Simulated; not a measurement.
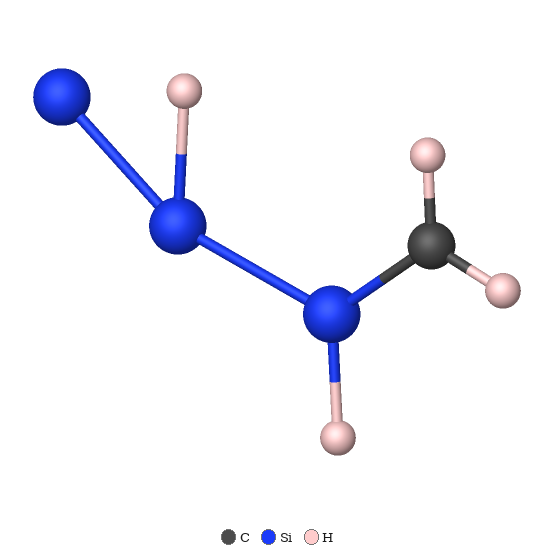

Every bond is drawn as one stick, whatever its order.

The geometry was computed by an optimisation with PBE0-D4/def2-TZVP. No frequency run is at hand to confirm it as a minimum.

Identify the structure.

The molecule is CH₄Si₃. The point group is Cs. All atoms lie on one plane. Coordination, clear cases only: 1 C trigonal planar; 1 Si trigonal planar.

A run of the PBE0-D4/def2-TZVP calculation behind this (8 atoms in its input) took 58 s (wall time) on 2 threads of Intel Xeon Platinum 8259CL. The host was shared, and the program was a development build.
